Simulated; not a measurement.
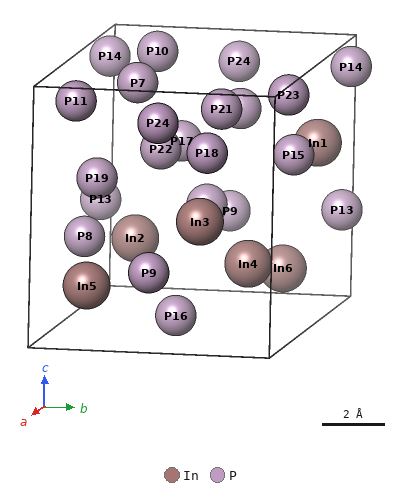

Fig. 1: The starting structure (spheres-only view of the cell of the calculation, seen slightly off an axis; atoms are numbered from 1 in the order of the input).

# InP3: geometry relaxation (part 1 of 2)

The run: geometry relaxation of InP3 (disordered cell, 24 atoms in the cell). Method and program: DFT PBE, scalar-relativistic, plane waves, PAW, no spin polarisation.

It belongs to a series of runs on one base structure; here: the last frame of the dynamics, relaxed further on a centred mesh. Figures and captions count atoms from 1; the log counts them from 0 in places.

**Log**
```
Engine: dft, x86_64-unknown-linux-gnu
Pseudopotentials: kind: paw
Pseudopotential: In, paw, valence charge 13, recommended cutoff 420 eV (normal), In.paw
Pseudopotential: P, paw, valence charge 5, recommended cutoff 420 eV (normal), P.paw
Functional definition: PBE
  parameter kappa = 0.804
  parameter beta = 0.06672455060314922
  exchange = pbe_x(kappa = kappa, mu = beta*pi^2/3)
  correlation = pbe_c(beta = beta)
Crystal: 24 atoms, lattice volume = 546.256 Å³
Basis set: ecut = 420 eV, 10709 PW (Γ), exchange–correlation on 108×108×120 points (8 copies of the dense FFT grid, shifted against one another)
Bands: 108, of which v1, the nominal top of the filled ones, is band 84 counted from 1 (83 counted from 0)
Symmetry: 1 space group operations
k-points: 14 of 27 (time reversal used)
Non-local potential: In, projectors of the file, l = 0: 2, l = 1: 2, l = 2: 2, l = 3: 2
Non-local potential: P, projectors of the file, l = 0: 2, l = 1: 2, l = 2: 2
PAW form: soft (Blöchl's): semilocal exchange-correlation on the pseudo side does not see the compensation charge
PAW one-centre angular grid: In, 590 points (default); XC on 64 Gauss nodes
PAW one-centre angular grid: P, 110 points (default); XC on 64 Gauss nodes
Initial density: superposition of atomic densities (neutral atoms: chi_scale 0, normalization atom), corrected by the library's trained network
Initial wavefunctions: pseudopotential atomic-orbital guess
Functional: x = pbe(κ = 0.804, μ = 0.2195149727645171), c = pbe(β = 0.06672455060314922)
SCF iter   1: F=—  HF=-47187.277340 eV  |F-HF|=—  |Δ(HF+E_count)|=         —  Δρ=3.03e-3  dr2=7.45e-2  ethr=1.77e-3  ⟨swp⟩=8.2  Hψ=7634  notcnv=0  defer=19
preconditioner: auto → LDOS  [metal: Δε(μ)=0.099 eV  Ē_g=11.255 eV  σ=0.100 eV  W_gap=0.43  n_scr=98 (ndim 8)  ℏωp=20.6 eV  f_vac=0.011  D(μ)=5.08/eV (n_scr^D=20)  β→1.0]
SCF iter   2: F=—  HF=-47187.263830 eV  |F-HF|=—  |Δ(HF+E_count)|=   1.35e-2  Δρ=1.79e-3  dr2=3.90e-2  ethr=4.43e-5  ⟨swp⟩=2.4  Hψ=2937  notcnv=0  defer=29
SCF iter   3: F=—  HF=-47187.253910 eV  |F-HF|=—  |Δ(HF+E_count)|=   9.92e-3  Δρ=5.32e-4  dr2=4.36e-3  ethr=2.32e-5  ⟨swp⟩=2.0  Hψ=2443  notcnv=0  defer=29
SCF iter   4: F=—  HF=-47187.252998 eV  |F-HF|=—  |Δ(HF+E_count)|=   9.12e-4  Δρ=1.55e-4  dr2=2.74e-4  ethr=2.60e-6  ⟨swp⟩=3.9  Hψ=2986  notcnv=0  defer=29
SCF iter   5: F=—  HF=-47187.252957 eV  |F-HF|=—  |Δ(HF+E_count)|=   4.07e-5  Δρ=4.27e-5  dr2=1.52e-5  ethr=1.63e-7  ⟨swp⟩=2.0  Hψ=2255  notcnv=0  defer=29
SCF iter   6: F=—  HF=-47187.253153 eV  |F-HF|=—  |Δ(HF+E_count)|=   1.95e-4  Δρ=1.58e-5  dr2=3.14e-6  ethr=9.07e-9  ⟨swp⟩=3.2  Hψ=3217  notcnv=0  defer=20
SCF iter   7: F=—  HF=-47187.253153 eV  |F-HF|=—  |Δ(HF+E_count)|=   3.53e-8  Δρ=5.50e-6  dr2=2.45e-7  ethr=1.87e-9  ⟨swp⟩=2.0  Hψ=1866  notcnv=0  defer=20
SCF iter   8: F=-47187.253153 eV  HF=-47187.253153 eV  |F-HF|=1.89e-8  |Δ(HF+E_count)|=   2.73e-8  Δρ=1.82e-6  dr2=3.48e-8  ethr=5.95e-11  ⟨swp⟩=14.9  Hψ=8097  notcnv=0
SCF 1 converged in 8 iterations: F = -47187.253153 eV  dr2 = 3.48e-8
  greatest PAW one-centre occupation: 0.983 electrons in one spin orbital (limit 2), on the In atom at site 3 (counted from 0), in its partial waves of l = 2
relax step   1: F+E_penalty+E_count = -47187.25315289 eV  Δ(F+E_penalty+E_count) = +0.000e0 eV  max|allowed force component| = 1.344e-1 eV/Å  Δτ_max = 0.0000 Å  P = -0.010 GPa  Ω = 546.256 Å³  (8 SCF iters, dr2 threshold 1.00e-7 eV, accepted)
Crystal: 24 atoms, lattice volume = 547.026 Å³
Initial density: handed on by an earlier stage of this run
Initial wavefunctions: those handed on with the density
iter 1 solved again at ethr=7.09e-6 eV; its pass at ethr=3.10e-3 eV (dr2=1.19e-2 eV) is discarded
SCF iter   1: F=—  HF=-47187.271337 eV  |F-HF|=—  |Δ(HF+E_count)|=         —  Δρ=1.69e-3  dr2=1.24e-2  ethr=7.09e-6  ⟨swp⟩=3.0  Hψ=8086  notcnv=0
preconditioner: auto → LDOS  [metal: Δε(μ)=0.037 eV  Ē_g=11.257 eV  σ=0.100 eV  W_gap=0.20  n_scr=100 (ndim 8)  ℏωp=20.6 eV  f_vac=0.011  D(μ)=5.63/eV (n_scr^D=22)  β→1.0]
SCF iter   2: F=—  HF=-47187.271272 eV  |F-HF|=—  |Δ(HF+E_count)|=   6.50e-5  Δρ=8.79e-4  dr2=7.97e-3  ethr=7.09e-6  ⟨swp⟩=2.0  Hψ=2698  notcnv=0
SCF iter   3: F=—  HF=-47187.269132 eV  |F-HF|=—  |Δ(HF+E_count)|=   2.14e-3  Δρ=2.52e-4  dr2=9.48e-4  ethr=4.75e-6  ⟨swp⟩=2.0  Hψ=2669  notcnv=0
SCF iter   4: F=—  HF=-47187.269121 eV  |F-HF|=—  |Δ(HF+E_count)|=   1.16e-5  Δρ=7.35e-5  dr2=5.27e-5  ethr=5.64e-7  ⟨swp⟩=3.1  Hψ=2837  notcnv=0
SCF iter   5: F=—  HF=-47187.269106 eV  |F-HF|=—  |Δ(HF+E_count)|=   1.49e-5  Δρ=1.87e-5  dr2=3.42e-6  ethr=3.14e-8  ⟨swp⟩=2.8  Hψ=2750  notcnv=0
SCF iter   6: F=-47187.269106 eV  HF=-47187.269106 eV  |F-HF|=2.87e-7  |Δ(HF+E_count)|=   2.92e-7  Δρ=7.48e-6  dr2=5.55e-7  ethr=6.72e-10  ⟨swp⟩=9.7  Hψ=7081  notcnv=0
SCF 2 converged in 6 iterations: F = -47187.269106 eV  dr2 = 5.55e-7
relax step   2: F+E_penalty+E_count = -47187.26910572 eV  Δ(F+E_penalty+E_count) = -1.595e-2 eV  max|allowed force component| = 6.677e-2 eV/Å  Δτ_max = 0.0436 Å  P = -0.040 GPa  Ω = 547.026 Å³  energy of the carried Pulay correction = -1.357e-4 eV  (6 SCF iters, dr2 threshold 1.13e-6 eV, accepted)
Crystal: 24 atoms, lattice volume = 547.127 Å³
Basis set: ecut = 420 eV, 10701 PW (Γ), exchange–correlation on 108×108×120 points (8 copies of the dense FFT grid, shifted against one another)
iter 1 solved again at ethr=2.24e-6 eV; its pass at ethr=3.10e-3 eV (dr2=3.76e-3 eV) is discarded
SCF iter   1: F=—  HF=-47187.275229 eV  |F-HF|=—  |Δ(HF+E_count)|=         —  Δρ=1.01e-3  dr2=3.85e-3  ethr=2.24e-6  ⟨swp⟩=3.0  Hψ=7611  notcnv=0
preconditioner: auto → LDOS  [metal: Δε(μ)=0.088 eV  Ē_g=11.258 eV  σ=0.100 eV  W_gap=0.40  n_scr=100 (ndim 8)  ℏωp=20.6 eV  f_vac=0.011  D(μ)=5.64/eV (n_scr^D=22)  β→1.0]
SCF iter   2: F=—  HF=-47187.275135 eV  |F-HF|=—  |Δ(HF+E_count)|=   9.41e-5  Δρ=4.21e-4  dr2=1.95e-3  ethr=2.24e-6  ⟨swp⟩=2.0  Hψ=2716  notcnv=0
SCF iter   3: F=—  HF=-47187.274657 eV  |F-HF|=—  |Δ(HF+E_count)|=   4.78e-4  Δρ=1.56e-4  dr2=3.84e-4  ethr=1.16e-6  ⟨swp⟩=2.0  Hψ=2689  notcnv=0
SCF iter   4: F=—  HF=-47187.274570 eV  |F-HF|=—  |Δ(HF+E_count)|=   8.74e-5  Δρ=4.30e-5  dr2=1.42e-5  ethr=2.29e-7  ⟨swp⟩=2.8  Hψ=3123  notcnv=0
SCF iter   5: F=—  HF=-47187.274761 eV  |F-HF|=—  |Δ(HF+E_count)|=   1.91e-4  Δρ=9.59e-6  dr2=1.09e-6  ethr=8.42e-9  ⟨swp⟩=2.1  Hψ=2692  notcnv=0
SCF iter   6: F=-47187.274761 eV  HF=-47187.274761 eV  |F-HF|=5.59e-8  |Δ(HF+E_count)|=   2.24e-8  Δρ=3.50e-6  dr2=1.24e-7  ethr=1.66e-10  ⟨swp⟩=9.9  Hψ=7115  notcnv=0
SCF 3 converged in 6 iterations: F = -47187.274761 eV  dr2 = 1.24e-7
relax step   3: F+E_penalty+E_count = -47187.27476109 eV  Δ(F+E_penalty+E_count) = -5.655e-3 eV  max|allowed force component| = 6.150e-2 eV/Å  Δτ_max = 0.0232 Å  P = -0.028 GPa  Ω = 547.127 Å³  energy of the carried Pulay correction = -1.534e-4 eV  (6 SCF iters, dr2 threshold 2.79e-7 eV, accepted)
Crystal: 24 atoms, lattice volume = 546.598 Å³
Basis set: ecut = 420 eV, 10703 PW (Γ), exchange–correlation on 108×108×120 points (8 copies of the dense FFT grid, shifted against one another)
iter 1 solved again at ethr=3.40e-6 eV; its pass at ethr=3.10e-3 eV (dr2=5.71e-3 eV) is discarded
SCF iter   1: F=—  HF=-47187.279025 eV  |F-HF|=—  |Δ(HF+E_count)|=         —  Δρ=1.25e-3  dr2=5.84e-3  ethr=3.40e-6  ⟨swp⟩=3.0  Hψ=7726  notcnv=0
preconditioner: auto → LDOS  [metal: Δε(μ)=0.094 eV  Ē_g=11.262 eV  σ=0.100 eV  W_gap=0.44  n_scr=100 (ndim 8)  ℏωp=20.6 eV  f_vac=0.011  D(μ)=5.62/eV (n_scr^D=22)  β→1.0]
SCF iter   2: F=—  HF=-47187.278931 eV  |F-HF|=—  |Δ(HF+E_count)|=   9.43e-5  Δρ=5.10e-4  dr2=2.84e-3  ethr=3.40e-6  ⟨swp⟩=2.0  Hψ=2709  notcnv=0
SCF iter   3: F=—  HF=-47187.278260 eV  |F-HF|=—  |Δ(HF+E_count)|=   6.71e-4  Δρ=1.98e-4  dr2=6.02e-4  ethr=1.69e-6  ⟨swp⟩=2.0  Hψ=2691  notcnv=0
SCF iter   4: F=—  HF=-47187.278122 eV  |F-HF|=—  |Δ(HF+E_count)|=   1.38e-4  Δρ=5.63e-5  dr2=2.57e-5  ethr=3.59e-7  ⟨swp⟩=3.1  Hψ=3529  notcnv=0
SCF iter   5: F=—  HF=-47187.278304 eV  |F-HF|=—  |Δ(HF+E_count)|=   1.83e-4  Δρ=1.21e-5  dr2=1.44e-6  ethr=1.53e-8  ⟨swp⟩=2.2  Hψ=2766  notcnv=0
SCF iter   6: F=-47187.278304 eV  HF=-47187.278304 eV  |F-HF|=1.17e-7  |Δ(HF+E_count)|=   2.71e-8  Δρ=4.45e-6  dr2=2.04e-7  ethr=1.41e-10  ⟨swp⟩=10.3  Hψ=7198  notcnv=0
SCF 4 converged in 6 iterations: F = -47187.278304 eV  dr2 = 2.04e-7
relax step   4: F+E_penalty+E_count = -47187.27830428 eV  Δ(F+E_penalty+E_count) = -3.543e-3 eV  max|allowed force component| = 3.506e-2 eV/Å  Δτ_max = 0.0296 Å  P = +0.011 GPa  Ω = 546.598 Å³  energy of the carried Pulay correction = -6.024e-5 eV  (6 SCF iters, dr2 threshold 2.36e-7 eV, accepted)
Initial wavefunctions: pseudopotential atomic-orbital guess (no wavefunctions were taken with the density)
iter 1 solved again at ethr=1.39e-6 eV; its pass at ethr=3.10e-3 eV (dr2=2.33e-3 eV) is discarded
SCF iter   1: F=—  HF=-47187.278234 eV  |F-HF|=—  |Δ(HF+E_count)|=         —  Δρ=1.18e-5  dr2=2.94e-7  ethr=1.39e-6  ⟨swp⟩=4.4  Hψ=12125  notcnv=0
eigensolver tolerance schedule: the retry pair's looser diagonalisation over-reported the residual by 7932.37 of it (diagonalisation noise at an unbounded share of the residual, at the tolerance the schedule requests for it); recorded, not acted on — ethr = c·dr2/N_el stays at c = 1.0e-1
preconditioner: auto → LDOS  [metal: Δε(μ)=0.095 eV  Ē_g=11.262 eV  σ=0.100 eV  W_gap=0.44  n_scr=100 (ndim 8)  ℏωp=20.6 eV  f_vac=0.011  D(μ)=5.61/eV (n_scr^D=22)  β→1.0]
SCF iter   2: F=—  HF=-47187.278426 eV  |F-HF|=—  |Δ(HF+E_count)|=   1.92e-4  Δρ=4.61e-6  dr2=2.81e-7  ethr=1.75e-10  ⟨swp⟩=4.4  Hψ=4027  notcnv=0
SCF iter   3: F=—  HF=-47187.278425 eV  |F-HF|=—  |Δ(HF+E_count)|=   8.32e-8  Δρ=1.73e-6  dr2=2.28e-8  ethr=1.67e-10  ⟨swp⟩=2.1  Hψ=2650  notcnv=0
SCF iter   4: F=-47187.278425 eV  HF=-47187.278425 eV  |F-HF|=2.74e-9  |Δ(HF+E_count)|=   9.06e-9  Δρ=5.79e-7  dr2=3.58e-9  ethr=5.14e-12  ⟨swp⟩=11.0  Hψ=6705  notcnv=0
SCF 5 converged in 4 iterations: F = -47187.278425 eV  dr2 = 3.58e-9
relax step   5: F+E_penalty+E_count = -47187.27842543 eV  Δ(F+E_penalty+E_count) = -1.211e-4 eV  max|allowed force component| = 3.508e-2 eV/Å  Δτ_max = 0.0000 Å  P = +0.011 GPa  Ω = 546.598 Å³  stress off target by 3.03e-2 GPa  SCF on the basis re-selected at this cell (its energy is not comparable with the rows above)  (4 SCF iters)
```

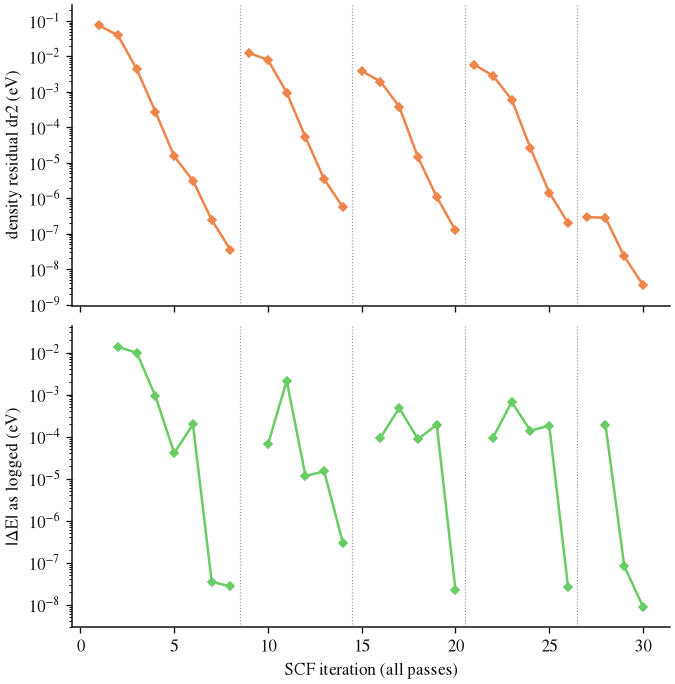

Fig. 2: Convergence of the self-consistent field: density residual dr2 and size of the energy change against the SCF iteration. The dotted lines part the SCF passes of the relaxation: geometry steps, rejected trials and re-solves on a re-selected basis. The 5 passes take 4 to 8 iterations each, 30 in all.

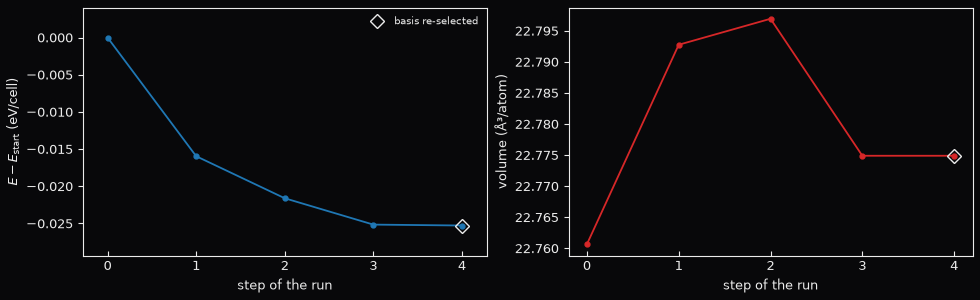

Fig. 3: Progress of the relaxation, step by step (the first geometry is step 0 here and step 1 in the log).

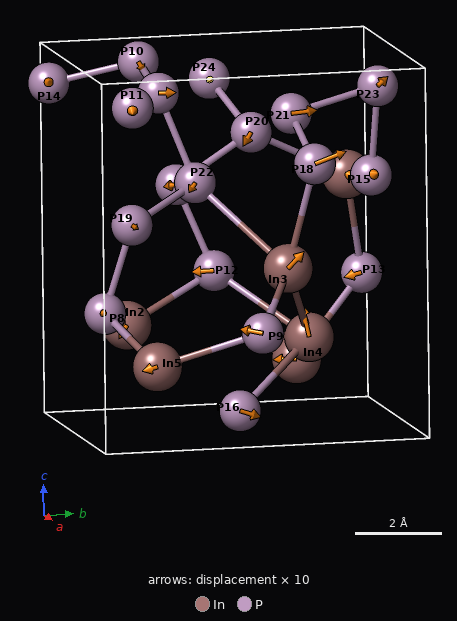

Fig. 4: The starting structure with the displacements (without the part carried along by the change of the cell) as orange arrows, magnified 10 times (ball-and-stick view of the cell of the calculation, seen slightly off an axis). P18 moves most relative to the cell: 0.081 Å. Largest moves by element: P 0.081 Å, In 0.080 Å. The drawn cell changes as follows: a 8.040 → 7.997 Å (−0.5 %), b 7.958 → 8.022 Å (+0.8 %), c 8.645 → 8.632 Å (−0.1 %), β 93.8° → 93.7°, γ 98.2° → 98.5°; the volume changes by +0.1 %. Among the contacts that change: In6–P14 2.810 → 2.842 Å, In6–P24 2.879 → 2.847 Å, In4–In6 2.953 → 2.985 Å, In1–P18 3.065 → 3.037 Å. Among the angles that change: In3–P9–In5 105.0° → 108.7°, In3–P18–P24 125.2° → 122.2°, P9–In3–P22 118.0° → 115.1°. After 3 geometry steps the energy has fallen by 25.2 meV per cell of the calculation. Largest force component: 0.13 eV/Å at the start, 0.035 eV/Å at the end. Pressure: −0.01 GPa at the start and 0.01 GPa at the end. A last SCF at the same geometry on a re-selected plane-wave basis shifts the energy by −0.1 meV per cell of the calculation. (Atoms are counted from 1 in the order of the input.)

```
basis re-selected at this cell: Δ(F+E_penalty+E_count) = -1.211e-4 eV, ΔP = +0.000 GPa vs the last step (what re-selecting the basis moved, of the pressure what is left beyond the Pulay correction that the steps carried, after the strain that the cell walked since its last selection, with what the two solves' SCF thresholds leave and, on support functions, any second-order correction that the steps lacked; it is no measure of the basis error at this ecutwfc). This SCF's stress stands 3.03e-2 GPa from its target on what of the cell is left free (relax.cell.stress_tol is 3.00e-1 GPa) and its largest allowed force component is 3.51e-2 eV/Å (relax.f_tol is 4.00e-2 eV/Å): within both
SCF converged after 4 iterations
Free energy (F): -47187.278425 eV
Harris-Foulkes:  -47187.278425 eV  (|F-HF|=2.74e-9)
Internal energy: -47187.250357 eV  (E = F + TS)
E sigma→0 (E₀):  -47187.264391 eV
Entropy (-TS):   -0.028068 eV (-1.170 meV/atom)
Fermi energy:    6.982592 eV
--- Per-component energies (eV) ---
  E_band       = -305.435851
  E_kinetic    = 2703.180467
  E_local      = -9802.717343  (includes V_loc(G=0)·N_el)
  E_nonlocal   = 2811.221846
  E_hartree    = 3804.933324
  E_xc         = -2390.011231
  E_vxc        = -1677.843996  (∫ρ·V_xc dr)
  E_paw        = -35173.334182  (= ΣΔE_a)
  E_vpaw       = -1949.145779  (= ΣTr[D̂ρ^β])
  E_aug_tail   = 0.000211  (compensation charges beyond the density's cutoff)
  E_ewald      = -9140.523449
  E_smearing   = -0.028068  (= −TS)
  E_closure    = -0.000000  (closes the sum)
  Σ components = -47187.278425   (vs F -47187.278425, Δ=0.00e0)
--- Forces (eV/Å), atoms counted from 1 ---
  atom   1  In     0.00301113     0.01003363     0.00222159
  atom   2  In     0.00752665    -0.00585510     0.00000227
  atom   3  In    -0.00219844    -0.00483992     0.00088462
  atom   4  In    -0.00051626    -0.02589644     0.01233642
  atom   5  In    -0.00376488     0.00029816    -0.00449208
  atom   6  In     0.00209099     0.00693915    -0.00726889
  atom   7  P      0.01259998    -0.01908824    -0.01227549
  atom   8  P     -0.01519473    -0.00867991    -0.01217324
  atom   9  P     -0.00088692     0.00922181    -0.00560123
  atom  10  P      0.00074379    -0.00740099     0.01150652
  atom  11  P     -0.01200220     0.00512266     0.01035176
  atom  12  P      0.00224364     0.00364205    -0.02421859
  atom  13  P     -0.00165288     0.00178226     0.00480299
  atom  14  P      0.00959287    -0.00856422    -0.00765633
  atom  15  P     -0.00167588    -0.00254813    -0.00994131
  atom  16  P      0.00274502     0.01937115     0.01162524
  atom  17  P     -0.00585288     0.00080953     0.03053957
  atom  18  P      0.02735601    -0.03508115     0.00663092
  atom  19  P     -0.00618271     0.01248865     0.03134478
  atom  20  P      0.00450466     0.00033145    -0.01317160
  atom  21  P     -0.02307290    -0.00548682     0.01808776
  atom  22  P      0.01473352     0.00990410    -0.00892195
  atom  23  P     -0.00338190     0.01843670    -0.01000811
  atom  24  P     -0.01076950     0.02506674    -0.02460755
  max |Σ_I F_I| component: 7.14e-6 eV/Å
--- Stress (GPa, compression-positive) ---
        0.012936       0.008447       0.021234
        0.008447       0.017243      -0.008799
        0.021234      -0.008799       0.004197
  P = ⅓ Tr σ = 0.0115 GPa (0.115 kbar)
--- Band table (eV; the first three rows and the last of 14) ---
  k-point 0: bands = ["-7.7358", "-7.7013", "-7.6747", "-7.6723", "-7.6607", "-7.6425", "-7.6041", "-7.6009", "-7.5770", "-7.5762", "-7.5628", "-7.5453", "-7.5377", "-7.5201", "-7.5111", "-7.4995", "-7.4877", "-7.4833", "-7.4684", "-7.4514", "-7.4491", "-7.4355", "-7.4277", "-7.4253", "-7.4046", "-7.3830", "-7.3811", "-7.3331", "-7.2811", "-7.2662", "-7.1962", "-6.4289", "-6.1748", "-5.9036", "-5.6711", "-5.2636", "-4.7379", "-4.0848", "-3.6916", "-3.5363", "-2.9652", "-2.7737", "-2.2777", "-1.6688", "-1.3964", "-1.0106", "-0.6442", "-0.2283", "0.5420", "1.0271", "1.1361", "1.3504", "1.4943", "1.7105", "1.9314", "2.1321", "2.2312", "2.6769", "2.7595", "2.8160", "2.9560", "3.0953", "3.2810", "3.5948", "3.7387", "3.9400", "4.2407", "4.3201", "4.4513", "4.5512", "4.6926", "4.7796", "4.9636", "5.0399", "5.0716", "5.3995", "5.6092", "5.6923", "5.8851", "6.0294", "6.1729", "6.3640", "6.5448", "6.6117", "6.7677", "7.4565", "7.9765", "8.1178", "8.3026", "8.5061", "8.6689", "8.8558", "8.9419", "9.0521", "9.2973", "9.3721", "9.4984", "9.7132", "9.8567", "9.9422", "10.1432", "10.2473", "10.4059", "10.5047", "10.6715", "10.8353", "10.9645", "11.0736"]
```

Cost: the PBE cell relaxation behind this (24 atoms in its input) took 5 min of wall time on 2 threads of Intel Xeon at 2.7 GHz, with a peak memory of 1.4 GiB. Command: `dft run input.yaml --threads 2 --pin off --max-ram 5120MiB --backend cpu --events-out ev --progress --plain --runs-dir out`. The host was shared, and the program was a development build.
